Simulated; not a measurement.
## Single-point calculation of Nb3N

Nb3N (Pm-3m, 4 atoms in the cell), computed with DFT, PBE, plane waves, PAW, Ueff = 20 eV on Nb d, no spin polarisation.

The structure was made by swapping elements on the sites of another compound; it need not be a known phase. Some settings of this run were made unusual or wrong on purpose.

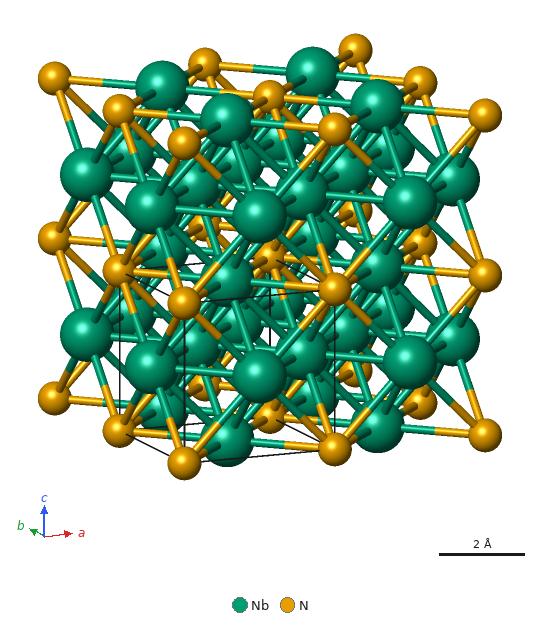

The structure as given in the input (ball-and-stick view of the cell of the calculation, repeated 2 × 2 × 2, seen slightly off an axis). Near neighbours in the crystal (not all of them lie inside the picture): Nb has 4 N at 2.76 Å and 8 Nb at 2.76 Å; N has 12 Nb at 2.76 Å.

## Input
```yaml
crystal:
  lattice:
    - [3.8983108734, 0.0, 0.0]
    - [0.0, 3.8983108734, 0.0]
    - [0.0, 0.0, 3.8983108734]
  atoms:
    - { symbol: Nb, position: [0.0, 0.5, 0.5] }
    - { symbol: Nb, position: [0.5, 0.0, 0.5] }
    - { symbol: Nb, position: [0.5, 0.5, 0.0] }
    - { symbol: "N", position: [0.0, 0.0, 0.0] }
basis:
  ecutwfc: 420
kpoints:
  mp_grid: { grid: [12, 12, 12] }
hamiltonian:
  xc: pbe
  hubbard: { sites: [{ species: Nb, l: d, u_eff: 20.0 }] }
scf:
  occupations: { method: gaussian, width: 0.1 }
  max_iter: 50
output:
  forces: true
  eigenvalues: true
  stress: true
```

Run on 1 thread of Intel Xeon (Granite Rapids), 192 GiB of memory available, shared host.

Run as:
```bash
dft run input.yaml --threads 1 --pin off --max-ram 2560MiB --backend cpu --events-out ev --progress --plain --runs-dir out
```

## What the program printed
```
Nb: projections on atomic orbitals take those of the free atom [Ar 3d10] 4s2 4p6 4d4 5s1, of charge +0.00 (hamiltonian.pseudopotentials.projection_atoms); the dataset's partial waves leave at most 4.9e-6 of an orbital's norm unspanned inside its sphere
N: projections on atomic orbitals take those of the free atom [He] 2s2 2p3, of charge +0.00 (hamiltonian.pseudopotentials.projection_atoms); the dataset's partial waves leave at most 9.3e-9 of an orbital's norm unspanned inside its sphere
Engine: dft, x86_64-unknown-linux-gnu
Pseudopotentials: kind: paw
Pseudopotential: Nb, paw, valence charge 13, recommended cutoff 420 eV (normal), Nb.paw
Pseudopotential: N, paw, valence charge 5, recommended cutoff 420 eV (normal), N.paw
Functional definition: PBE
  parameter kappa = 0.804
  parameter beta = 0.06672455060314922
  exchange = pbe_x(kappa = kappa, mu = beta*pi^2/3)
  correlation = pbe_c(beta = beta)
Crystal: 4 atoms, lattice volume = 59.242 Å³
Basis set: ecut = 420 eV, 1189 PW (Γ), exchange–correlation on 54×54×54 points (8 copies of the dense FFT grid, shifted against one another)
Bands: 27, of which v1, the nominal top of the filled ones, is band 22 counted from 1 (21 counted from 0)
Symmetry: 48 space group operations
Space group: Pm-3m (ITA 221), of the structure as read, at distance tolerance 3.9e-5 Å
k-points: 84 of 1728
Non-local potential: Nb, projectors of the file, l = 0: 3, l = 1: 2, l = 2: 2, l = 3: 1
Non-local potential: N, projectors of the file, l = 0: 2, l = 1: 2, l = 2: 1
PAW form: soft (Blöchl's): semilocal exchange-correlation on the pseudo side does not see the compensation charge
PAW one-centre angular grid: Nb, 590 points (default); XC on 64 Gauss nodes
PAW one-centre angular grid: N, 110 points (default); XC on 64 Gauss nodes
Initial density: superposition of atomic densities (chi_scale 0.1, normalization cell, long waves of neutral atoms under a Hubbard term (reshape's long-wave potential 0.01 eV rms, cloud 2.35 Å wide))
Initial wavefunctions: pseudopotential atomic-orbital guess
Functional: x = pbe(κ = 0.804, μ = 0.2195149727645171), c = pbe(β = 0.06672455060314922)
SCF iter   1: F=—  HF=-13965.940723 eV  |F-HF|=—  |Δ(HF+E_count)|=         —  Δρ=8.72e-2  dr2=5.08e0  ethr=3.10e-3  ⟨swp⟩=5.2  Hψ=9558  notcnv=0
preconditioner: auto → Kerker (q_TF=auto, 2.596 Å⁻¹)  [metal: Δε(μ)=0.009 eV  Ē_g=5.680 eV  σ=0.100 eV  W_gap=0.05  n_scr=18 (ndim 8)  ℏωp=21.6 eV  f_vac=0.000  D(μ)=4.22/eV (n_scr^D=32)]
SCF iter   2: F=—  HF=-13969.986910 eV  |F-HF|=—  |Δ(HF+E_count)|=    4.05e0  Δρ=6.15e-2  dr2=2.16e0  ethr=3.10e-3  ⟨swp⟩=2.1  Hψ=4184  notcnv=0  defer=25
SCF iter   3: F=—  HF=-13977.908637 eV  |F-HF|=—  |Δ(HF+E_count)|=    7.92e0  Δρ=4.64e-2  dr2=9.80e-1  ethr=3.10e-3  ⟨swp⟩=2.8  Hψ=4568  notcnv=0  defer=46
SCF iter   4: F=—  HF=-13985.756018 eV  |F-HF|=—  |Δ(HF+E_count)|=    7.85e0  Δρ=7.27e-2  dr2=2.34e0  ethr=2.23e-3  ⟨swp⟩=3.0  Hψ=4119  notcnv=0  defer=50
SCF iter   5: F=—  HF=-13991.298037 eV  |F-HF|=—  |Δ(HF+E_count)|=    5.54e0  Δρ=6.82e-2  dr2=2.22e0  ethr=2.23e-3  ⟨swp⟩=2.6  Hψ=3420  notcnv=0  defer=52
SCF iter   6: F=—  HF=-13993.621385 eV  |F-HF|=—  |Δ(HF+E_count)|=    2.32e0  Δρ=4.72e-2  dr2=9.45e-1  ethr=2.23e-3  ⟨swp⟩=2.7  Hψ=4031  notcnv=0  defer=67
SCF iter   7: F=—  HF=-13995.868854 eV  |F-HF|=—  |Δ(HF+E_count)|=    2.25e0  Δρ=4.04e-2  dr2=8.07e-1  ethr=2.15e-3  ⟨swp⟩=2.7  Hψ=3324  notcnv=0  defer=65
SCF iter   8: F=—  HF=-13986.438865 eV  |F-HF|=—  |Δ(HF+E_count)|=    9.43e0  Δρ=7.04e-2  dr2=2.13e0  ethr=1.83e-3  ⟨swp⟩=4.1  Hψ=5625  notcnv=0  defer=74  recentre
SCF iter   9: F=—  HF=-13996.519575 eV  |F-HF|=—  |Δ(HF+E_count)|=    1.01e1  Δρ=1.76e-2  dr2=1.77e-1  ethr=1.83e-3  ⟨swp⟩=2.9  Hψ=5295  notcnv=0  defer=77
SCF iter  10: F=—  HF=-13996.355416 eV  |F-HF|=—  |Δ(HF+E_count)|=   1.64e-1  Δρ=1.33e-2  dr2=5.35e-2  ethr=4.03e-4  ⟨swp⟩=3.2  Hψ=5073  notcnv=0  defer=76
SCF iter  11: F=—  HF=-13996.700942 eV  |F-HF|=—  |Δ(HF+E_count)|=   3.46e-1  Δρ=1.37e-3  dr2=9.35e-4  ethr=1.22e-4  ⟨swp⟩=2.9  Hψ=4864  notcnv=0  defer=77
SCF iter  12: F=—  HF=-13996.701906 eV  |F-HF|=—  |Δ(HF+E_count)|=   9.64e-4  Δρ=4.98e-4  dr2=1.32e-4  ethr=2.12e-6  ⟨swp⟩=3.5  Hψ=4183  notcnv=0  defer=77
SCF iter  13: F=—  HF=-13996.702132 eV  |F-HF|=—  |Δ(HF+E_count)|=   2.26e-4  Δρ=2.72e-4  dr2=5.74e-5  ethr=2.99e-7  ⟨swp⟩=3.0  Hψ=3419  notcnv=0  defer=77
SCF iter  14: F=—  HF=-13996.702151 eV  |F-HF|=—  |Δ(HF+E_count)|=   1.96e-5  Δρ=1.41e-4  dr2=2.43e-5  ethr=1.30e-7  ⟨swp⟩=2.5  Hψ=2777  notcnv=0  defer=77
SCF iter  15: F=—  HF=-13996.702151 eV  |F-HF|=—  |Δ(HF+E_count)|=   4.17e-7  Δρ=2.13e-5  dr2=5.45e-7  ethr=5.52e-8  ⟨swp⟩=2.9  Hψ=2995  notcnv=0  defer=77
SCF iter  16: F=-13996.702151 eV  HF=-13996.702151 eV  |F-HF|=1.39e-9  |Δ(HF+E_count)|=   2.77e-8  Δρ=2.42e-6  dr2=3.19e-9  ethr=2.27e-10  ⟨swp⟩=11.0  Hψ=13448  notcnv=0
SCF 1 converged in 16 iterations: F = -13996.702151 eV  dr2 = 3.19e-9
  greatest PAW one-centre occupation: 0.998 electrons in one spin orbital (limit 2), on the Nb atom at site 2 (counted from 0), in its partial waves of l = 0
```

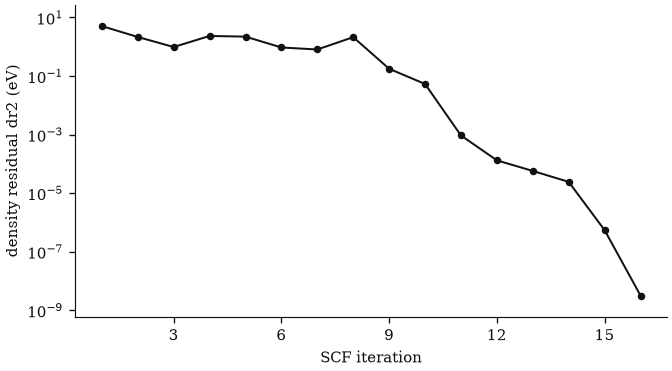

Convergence of the self-consistent field: density residual dr2 against the SCF iteration. The residual falls unevenly and jumps up by a factor of two or more 2 times on the way down.

```
SCF converged after 16 iterations
Free energy (F): -13996.702151 eV
Harris-Foulkes:  -13996.702151 eV  (|F-HF|=1.39e-9)
Internal energy: -13996.697249 eV  (E = F + TS)
E sigma→0 (E₀):  -13996.699700 eV
Entropy (-TS):   -0.004902 eV (-1.225 meV/atom)
Fermi energy:    17.538872 eV
--- Per-component energies (eV) ---
  E_band       = -182.109570
  E_kinetic    = 1373.646137
  E_local      = -2327.243607  (includes V_loc(G=0)·N_el)
  E_nonlocal   = 441.915687
  E_hartree    = 758.587520
  E_xc         = -591.803854
  E_vxc        = -721.563249  (∫ρ·V_xc dr)
  E_hubbard    = 7.568828  (on-site DFT+U / exact-exchange correction)
  E_vhub       = -108.639456  (the Hubbard potential's part of the band-sum identity)
  E_paw        = -9361.053778  (= ΣΔE_a)
  E_vpaw       = -357.399827  (= ΣTr[D̂ρ^β])
  E_aug_tail   = 0.000122  (compensation charges beyond the density's cutoff)
  E_ewald      = -4298.314303
  E_smearing   = -0.004902  (= −TS)
  E_closure    = -0.000000  (closes the sum)
  Σ components = -13996.702151   (vs F -13996.702151, Δ=0.00e0)
--- Forces (eV/Å), atoms counted from 1 ---
  atom   1  Nb     0.00000000    -0.00000000     0.00000000
  atom   2  Nb     0.00000000    -0.00000000    -0.00000000
  atom   3  Nb     0.00000000    -0.00000000     0.00000000
  atom   4  N     -0.00000000    -0.00000000     0.00000000
  max |Σ_I F_I| component: 1.18e-28 eV/Å
--- Stress (GPa, compression-positive) ---
      118.845966      -0.000000       0.000000
       -0.000000     118.845966       0.000000
        0.000000       0.000000     118.845966
  P = ⅓ Tr σ = 118.8460 GPa (1188.460 kbar)
--- Band table (eV; the first three rows and the last of 84) ---
  k-point 0: bands = ["-35.1273", "-34.4504", "-34.4504", "-12.1245", "-12.1245", "-12.1245", "-11.3503", "-11.3503", "-11.3503", "-10.1286", "-10.1286", "-10.1286", "5.4073", "6.5284", "6.5284", "6.5284", "15.7963", "16.5463", "16.5463", "16.5463", "16.5812", "16.5812", "16.5812", "23.6928", "23.8178", "23.8178", "26.9699"]
  k-point 1: bands = ["-35.1204", "-34.4607", "-34.4591", "-12.1341", "-12.1341", "-12.0998", "-11.3661", "-11.3661", "-11.3439", "-10.1540", "-10.1540", "-10.1531", "5.4387", "6.5235", "6.6363", "6.6363", "15.4839", "15.6813", "15.6813", "16.5818", "16.8682", "17.0302", "17.0302", "23.7654", "23.8857", "23.9159", "26.8000"]
  k-point 2: bands = ["-35.0972", "-34.4895", "-34.4828", "-12.1529", "-12.1529", "-12.0314", "-11.4143", "-11.4143", "-11.3267", "-10.2220", "-10.2211", "-10.2211", "5.5277", "6.5103", "6.9531", "6.9531", "14.4791", "14.4791", "14.9965", "16.5836", "17.2475", "17.2475", "17.4146", "23.7383", "24.2037", "24.2559", "26.3172"]
  k-point 83: bands = ["-35.5511", "-35.5511", "-35.5511", "-12.2907", "-12.2907", "-12.2907", "-12.1697", "-10.7891", "-10.7891", "-10.7891", "-9.8461", "-9.8461", "6.9308", "6.9308", "6.9308", "7.1798", "12.4343", "12.4343", "12.4343", "15.6251", "15.6251", "15.6251", "21.5377", "24.9321", "26.2856", "26.2856", "26.2856"]
Occupation matrices written to [file]
```

## What the run reported

| quantity | value |
| --- | --- |
| outcome | converged |
| space group (tolerance 0.01 Å) | Pm-3m (221) |
| electrons treated | 44 |
| free energy | −13996.7022 eV |
| Fermi energy | 17.539 eV |
| gap on the k-point mesh | none (metallic) |
| pressure | 118.85 GPa |
| largest force (length of the vector) | under 0.001 eV/Å |
| wall time | 8.7 s |
| peak memory | 0.51 GiB |

The input was spoiled on purpose: an enormous or negative U (`hamiltonian.hubbard`). Such a U drives the occupations to unphysical values. The run converged all the same; its numbers are those of the faulty input and shouldn't be used.
